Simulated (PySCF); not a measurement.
**Run report: C₂H₆S₄W, geometry relaxation (part 1 of 2)**

- system: C₂H₆S₄W (WS2(SMe)2)
- method: PBE0-D3(BJ)/def2-SVP geometry optimisation, gas phase (PySCF 2.14.0)

It belongs to a series of runs on one base structure; here: ligand (both): Cl to SMe.

Figures and captions count atoms from 1; PySCF's output counts them from 0.

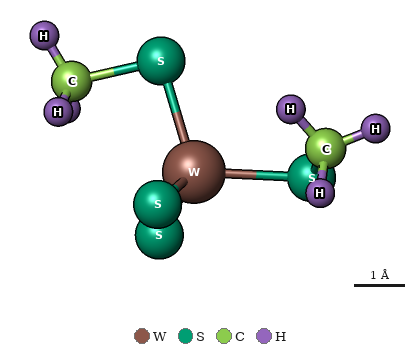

*The starting structure (ball-and-stick view, seen at a tilt). Sticks mark near contacts.*

**Input file**
```
{"job": {"xc": "PBE0", "basis": "def2-SVP", "d3": "d3bj", "grid": 1, "maxiter": 30, "shake": 0.03, "kind": "geom"}, "charge": 0, "multiplicity": 1}
W      0.102340    -0.010150    -0.823460
S      2.096550     0.387420    -0.233890
S     -0.004870    -0.987180    -2.772540
S     -1.026880     2.054100    -0.979690
C     -0.357050     2.866720     0.429120
H     -0.201700     2.186690     1.263700
H     -0.996120     3.667950     0.786760
H      0.641560     3.336170     0.117540
S     -0.918910    -1.329680     0.821520
C      0.055410    -2.853730     0.419490
H     -0.249400    -3.225320    -0.568800
H     -0.151250    -3.582280     1.173580
H      1.040960    -2.562810     0.388870
```

The first line tells a small driver script what to run in PySCF; the rest is the geometry in Å.

Hardware: 1 CPU thread, shared host.

Launch command:
```bash
OMP_NUM_THREADS=1 python <driver script> task.json out
```

**The program's output**
```
step   0  E = -1738.63696634  max force = 0.056520
step   1  E = -1738.65030590  max force = 0.013755
step   2  E = -1738.65143409  max force = 0.004636
step   3  E = -1738.65176573  max force = 0.001646
step   4  E = -1738.65187588  max force = 0.001218
step   5  E = -1738.65196636  max force = 0.001598
step   6  E = -1738.65216331  max force = 0.001287
step   7  E = -1738.65240911  max force = 0.001290
step   8  E = -1738.65257557  max force = 0.001591
step   9  E = -1738.65279040  max force = 0.002798
step  10  E = -1738.65300173  max force = 0.004604
step  11  E = -1738.65373670  max force = 0.005259
step  12  E = -1738.65466119  max force = 0.005019
step  13  E = -1738.65428561  max force = 0.008194
step  14  E = -1738.65554237  max force = 0.001953
step  15  E = -1738.65590296  max force = 0.002784
step  16  E = -1738.65624640  max force = 0.001497
step  17  E = -1738.65650894  max force = 0.001172
step  18  E = -1738.65664459  max force = 0.000607
step  19  E = -1738.65677980  max force = 0.000775
step  20  E = -1738.65643656  max force = 0.003354
step  21  E = -1738.65680945  max force = 0.001222
step  22  E = -1738.65689025  max force = 0.000702
step  23  E = -1738.65689640  max force = 0.000355
optimisation converged
```

**Trajectory as extended XYZ (Å, eV, eV/Å), 24 frames, from step=0 to step=23**
```
13
Properties=species:S:1:pos:R:3:forces:R:3 step=0 energy=-47310.72164
W     0.1023   -0.0101   -0.8235   -1.4840   0.3842  -1.2159
S     2.0966    0.3874   -0.2339    0.4709   0.0129  -0.0016
S    -0.0049   -0.9872   -2.7725    0.1504   0.6343   1.3465
S    -1.0269    2.0541   -0.9797   -0.1221  -1.6097  -0.9611
C    -0.3570    2.8667    0.4291    2.1687   1.1154   0.3286
H    -0.2017    2.1867    1.2637    0.1792  -0.1683   0.2918
H    -0.9961    3.6679    0.7868   -0.5372   0.3244  -0.0820
H     0.6416    3.3362    0.1175   -1.1041  -0.5759   0.5760
S    -0.9189   -1.3297    0.8215    0.2397  -0.0791  -0.4968
C     0.0554   -2.8537    0.4195   -2.7455   0.2949  -0.7668
H    -0.2494   -3.2253   -0.5688   -0.0372  -0.0550   0.0733
H    -0.1512   -3.5823    1.1736   -0.0853  -0.6709   0.8202
H     1.0410   -2.5628    0.3889    2.9064   0.3928   0.0877
13
Properties=species:S:1:pos:R:3:forces:R:3 step=1 energy=-47311.08463
W     0.0866    0.0326   -0.8865    0.2015   0.1859   0.7073
S     2.1226    0.4037   -0.3563    0.0655  -0.0502  -0.0295
S    -0.0297   -0.8888   -2.7763   -0.0525  -0.3106  -0.6596
S    -0.9986    2.0232   -0.9944   -0.2963   0.1924  -0.1790
C    -0.3394    2.8964    0.4482    0.1548   0.3905   0.4665
H    -0.1889    2.2484    1.3219   -0.0375  -0.1041  -0.0841
H    -1.0568    3.6818    0.7318   -0.0890  -0.0850  -0.1168
H     0.6159    3.3783    0.1992    0.0428  -0.0785  -0.1202
S    -0.8887   -1.3253    0.7266    0.2357  -0.4035  -0.1409
C     0.0511   -2.8961    0.4366   -0.2955   0.2866   0.0801
H    -0.2435   -3.3246   -0.5303    0.0066   0.0064  -0.0088
H    -0.2313   -3.5778    1.2493    0.0474  -0.0053   0.0297
H     1.1312   -2.7039    0.4523    0.0164  -0.0245   0.0556
13
Properties=species:S:1:pos:R:3:forces:R:3 step=2 energy=-47311.11533
W     0.0961    0.0401   -0.9008    0.0691   0.0041  -0.1543
S     2.1474    0.3831   -0.3981   -0.1387  -0.0591  -0.0292
S    -0.0449   -0.8653   -2.8295    0.0077   0.1077   0.2341
S    -1.0085    2.0471   -0.9815   -0.0272  -0.1170  -0.0410
C    -0.3431    2.9306    0.4653   -0.0459   0.1235   0.2384
H    -0.1954    2.2710    1.3315   -0.0355  -0.0182  -0.0633
H    -1.0795    3.7048    0.7315    0.0244  -0.0609  -0.0427
H     0.6100    3.4042    0.2040    0.0803   0.0129  -0.0782
S    -0.8729   -1.3522    0.6940    0.1748  -0.1089  -0.1435
C     0.0530   -2.9207    0.4513   -0.0027   0.1279   0.1415
H    -0.2150   -3.3597   -0.5187    0.0232  -0.0078  -0.0052
H    -0.2569   -3.5902    1.2675    0.0338   0.0229  -0.0554
H     1.1403   -2.7450    0.5057   -0.1632  -0.0271  -0.0013
13
Properties=species:S:1:pos:R:3:forces:R:3 step=3 energy=-47311.12435
W     0.0913    0.0468   -0.9151   -0.0657   0.0427  -0.0845
S     2.1415    0.3681   -0.4179    0.0287  -0.0171   0.0126
S    -0.0590   -0.8337   -2.8475    0.0063   0.0229   0.0509
S    -1.0237    2.0502   -0.9691    0.0014  -0.0768  -0.0002
C    -0.3426    2.9383    0.4747    0.0021   0.0147   0.0262
H    -0.1934    2.2699    1.3322   -0.0092   0.0134  -0.0088
H    -1.0809    3.7087    0.7383    0.0290   0.0025   0.0047
H     0.6119    3.4039    0.1932   -0.0190  -0.0004   0.0051
S    -0.8721   -1.3671    0.6572    0.0281   0.0133  -0.0354
C     0.0590   -2.9252    0.4619    0.0510   0.0145   0.0847
H    -0.1676   -3.3744   -0.5140    0.0186  -0.0149  -0.0019
H    -0.2741   -3.5909    1.2706   -0.0028  -0.0038  -0.0352
H     1.1404   -2.7468    0.5577   -0.0685  -0.0110  -0.0181
13
Properties=species:S:1:pos:R:3:forces:R:3 step=4 energy=-47311.12735
W     0.0809    0.0530   -0.9365    0.0091  -0.0112  -0.0173
S     2.1347    0.3541   -0.4383    0.0028  -0.0090   0.0052
S    -0.0745   -0.8055   -2.8759    0.0014   0.0003  -0.0200
S    -1.0389    2.0516   -0.9595   -0.0009   0.0138   0.0473
C    -0.3437    2.9385    0.4834   -0.0116  -0.0431  -0.0626
H    -0.1944    2.2668    1.3373   -0.0004   0.0039   0.0142
H    -1.0749    3.7130    0.7504    0.0027   0.0221   0.0097
H     0.6109    3.3966    0.1923   -0.0081   0.0061   0.0166
S    -0.8801   -1.3775    0.6198   -0.0259   0.0403   0.0043
C     0.0687   -2.9259    0.4740    0.0389  -0.0290   0.0202
H    -0.1092   -3.3859   -0.5071    0.0026  -0.0012  -0.0039
H    -0.2906   -3.5924    1.2696   -0.0239  -0.0063  -0.0078
H     1.1414   -2.7384    0.6127    0.0133   0.0132  -0.0061
13
Properties=species:S:1:pos:R:3:forces:R:3 step=5 energy=-47311.12981
W     0.0682    0.0553   -0.9643    0.0217  -0.0118   0.0131
S     2.1242    0.3328   -0.4634    0.0062  -0.0024   0.0049
S    -0.0943   -0.7761   -2.9143   -0.0020  -0.0084  -0.0510
S    -1.0529    2.0535   -0.9499    0.0101   0.0391   0.0608
C    -0.3459    2.9294    0.4954   -0.0153  -0.0500  -0.0821
H    -0.2021    2.2528    1.3460    0.0015  -0.0014   0.0168
H    -1.0665    3.7121    0.7666   -0.0095   0.0169   0.0050
H     0.6124    3.3787    0.2030   -0.0017   0.0029   0.0179
S    -0.8950   -1.3853    0.5784   -0.0527   0.0341   0.0237
C     0.0829   -2.9183    0.4863    0.0223  -0.0412  -0.0224
H    -0.0376   -3.3862   -0.5001   -0.0048   0.0079  -0.0015
H    -0.3064   -3.5890    1.2637   -0.0198  -0.0042   0.0044
H     1.1436   -2.7120    0.6748    0.0440   0.0186   0.0104
13
Properties=species:S:1:pos:R:3:forces:R:3 step=6 energy=-47311.13517
W     0.0413    0.0577   -1.0233    0.0489  -0.0341   0.0325
S     2.1012    0.2848   -0.5154   -0.0022   0.0075   0.0068
S    -0.1358   -0.7149   -2.9973   -0.0120  -0.0027  -0.0503
S    -1.0731    2.0574   -0.9336    0.0144   0.0533   0.0339
C    -0.3494    2.8973    0.5227   -0.0124  -0.0252  -0.0584
H    -0.2272    2.2070    1.3658    0.0017  -0.0060   0.0129
H    -1.0480    3.6977    0.8009   -0.0175   0.0027  -0.0010
H     0.6208    3.3263    0.2401    0.0050  -0.0050   0.0139
S    -0.9326   -1.3983    0.4950   -0.0662   0.0051   0.0263
C     0.1122   -2.8900    0.5085    0.0046  -0.0255  -0.0639
H     0.1098   -3.3654   -0.4817   -0.0083   0.0144   0.0022
H    -0.3278   -3.5763    1.2438   -0.0051   0.0001   0.0170
H     1.1392   -2.6353    0.7967    0.0491   0.0152   0.0279
13
Properties=species:S:1:pos:R:3:forces:R:3 step=7 energy=-47311.14186
W     0.0115    0.0561   -1.0940    0.0521  -0.0295   0.0438
S     2.0734    0.2233   -0.5740   -0.0087   0.0191   0.0107
S    -0.1841   -0.6425   -3.0955   -0.0251   0.0061  -0.0321
S    -1.0839    2.0615   -0.9229    0.0162   0.0342  -0.0301
C    -0.3529    2.8455    0.5564   -0.0021   0.0096  -0.0003
H    -0.2693    2.1356    1.3883   -0.0012  -0.0090   0.0043
H    -1.0244    3.6673    0.8406   -0.0173  -0.0098  -0.0064
H     0.6366    3.2457    0.2998    0.0104  -0.0100   0.0049
S    -0.9821   -1.4145    0.3955   -0.0520  -0.0300   0.0167
C     0.1444   -2.8410    0.5323   -0.0020   0.0022  -0.0663
H     0.2793   -3.3157   -0.4487   -0.0051   0.0117   0.0032
H    -0.3340   -3.5539    1.2166    0.0085   0.0027   0.0248
H     1.1161   -2.5194    0.9278    0.0262   0.0029   0.0268
13
Properties=species:S:1:pos:R:3:forces:R:3 step=8 energy=-47311.14639
W    -0.0087    0.0517   -1.1460    0.0185  -0.0291   0.0368
S     2.0520    0.1790   -0.6129   -0.0035   0.0237   0.0048
S    -0.2215   -0.5920   -3.1661   -0.0216   0.0178   0.0033
S    -1.0768    2.0672   -0.9305    0.0075   0.0210  -0.0818
C    -0.3571    2.7947    0.5795    0.0124   0.0306   0.0601
H    -0.3212    2.0665    1.3995   -0.0051  -0.0084  -0.0066
H    -1.0058    3.6349    0.8639   -0.0108  -0.0162  -0.0105
H     0.6532    3.1642    0.3605    0.0080  -0.0122  -0.0055
S    -1.0217   -1.4262    0.3249   -0.0115  -0.0399  -0.0081
C     0.1686   -2.7913    0.5502   -0.0069   0.0207  -0.0243
H     0.3956   -3.2615   -0.4153    0.0000   0.0013   0.0029
H    -0.3180   -3.5259    1.2055    0.0148   0.0033   0.0196
H     1.0919   -2.4132    1.0090   -0.0017  -0.0127   0.0094
13
Properties=species:S:1:pos:R:3:forces:R:3 step=9 energy=-47311.15223
W    -0.0391    0.0446   -1.2633   -0.0609  -0.0352   0.0162
S     2.0189    0.0990   -0.7120    0.0110   0.0493  -0.0241
S    -0.2941   -0.4728   -3.3176   -0.0091   0.0384   0.0856
S    -1.0384    2.0848   -0.9657   -0.0036   0.0133  -0.1439
C    -0.3697    2.6651    0.6254    0.0172   0.0237   0.1371
H    -0.4618    1.8944    1.4024   -0.0067   0.0002  -0.0213
H    -0.9624    3.5454    0.9124    0.0105  -0.0196  -0.0077
H     0.6845    2.9484    0.5063    0.0041  -0.0055  -0.0197
S    -1.0869   -1.4541    0.1688    0.0896  -0.0382  -0.0822
C     0.2132   -2.6680    0.5993   -0.0287   0.0334   0.0896
H     0.6228   -3.1250   -0.3095    0.0040  -0.0127   0.0015
H    -0.2708   -3.4427    1.2099    0.0196   0.0088   0.0069
H     1.0144   -2.1712    1.1659   -0.0469  -0.0557  -0.0379
13
Properties=species:S:1:pos:R:3:forces:R:3 step=10 energy=-47311.15798
W    -0.0443    0.0471   -1.4494   -0.2152  -0.0393  -0.0158
S     2.0136    0.0328   -0.9009    0.0672   0.0841  -0.0913
S    -0.3690   -0.2423   -3.5409    0.0486  -0.0269   0.2307
S    -0.9638    2.0986   -1.0022    0.0109   0.0154  -0.1393
C    -0.3933    2.4292    0.6925   -0.0171   0.0006   0.1725
H    -0.6746    1.6080    1.3678   -0.0059   0.0277  -0.0298
H    -0.8935    3.3542    1.0137    0.0390  -0.0209   0.0132
H     0.6971    2.5617    0.7108    0.0004   0.0210  -0.0307
S    -1.1149   -1.5188   -0.0950    0.2216  -0.0153  -0.2086
C     0.2528   -2.4614    0.6876   -0.1062   0.0644   0.2367
H     0.9266   -2.8598   -0.0779    0.0064  -0.0116  -0.0250
H    -0.2124   -3.2938    1.2355    0.0167   0.0428   0.0006
H     0.8064   -1.8075    1.3806   -0.0663  -0.1419  -0.1132
13
Properties=species:S:1:pos:R:3:forces:R:3 step=11 energy=-47311.17798
W    -0.0175    0.0614   -1.5189   -0.2543   0.0404   0.0159
S     2.0497    0.0770   -1.0037    0.0563  -0.0019  -0.0829
S    -0.3842   -0.1287   -3.6120    0.0816  -0.0818   0.1920
S    -0.9117    2.1174   -1.0196    0.0053  -0.0699  -0.0546
C    -0.4117    2.3271    0.7191   -0.0459  -0.0376   0.0921
H    -0.7793    1.4888    1.3294   -0.0021   0.0533  -0.0131
H    -0.8769    3.2624    1.0612    0.0567  -0.0141   0.0415
H     0.6825    2.3865    0.7992    0.0017   0.0534  -0.0146
S    -1.0802   -1.5654   -0.2242    0.2456   0.0370  -0.2223
C     0.2553   -2.3913    0.7278   -0.1636   0.1194   0.2704
H     1.0232   -2.7698    0.0463    0.0365  -0.0171  -0.0282
H    -0.2143   -3.2295    1.2644    0.0177   0.0476  -0.0442
H     0.6957   -1.6881    1.4533   -0.0355  -0.1285  -0.1520
13
Properties=species:S:1:pos:R:3:forces:R:3 step=12 energy=-47311.20314
W     0.1026    0.0978   -1.6838   -0.1516   0.2581   0.1506
S     2.1843    0.2452   -1.2464    0.0455  -0.1215  -0.0098
S    -0.3346    0.1062   -3.7639    0.0675  -0.1675   0.0351
S    -0.8725    2.0751   -1.0030   -0.0142  -0.1551   0.1171
C    -0.4576    2.0732    0.7811   -0.0287  -0.1001  -0.1911
H    -0.9209    1.2036    1.2692    0.0003   0.0647   0.0478
H    -0.8785    2.9997    1.1930    0.0514  -0.0042   0.0789
H     0.6328    2.0411    0.9156    0.0006   0.0720   0.0463
S    -0.8439   -1.7176   -0.5836   -0.0387   0.0447  -0.1941
C     0.2106   -2.2095    0.8251   -0.1246   0.0897   0.0406
H     1.2260   -2.4129    0.4711    0.1049  -0.0086   0.0195
H    -0.2381   -3.1215    1.2459    0.0314   0.0232  -0.0678
H     0.2203   -1.4324    1.6018    0.0561   0.0047  -0.0730
```

Time and hardware: a run of the PBE0-D3(BJ)/def2-SVP geometry optimisation behind this (13 atoms in its input) took 8.4 min on one thread of Arm Neoverse V2, with a peak memory of 0.69 GiB. The machine was shared with other jobs, which can slow a run.
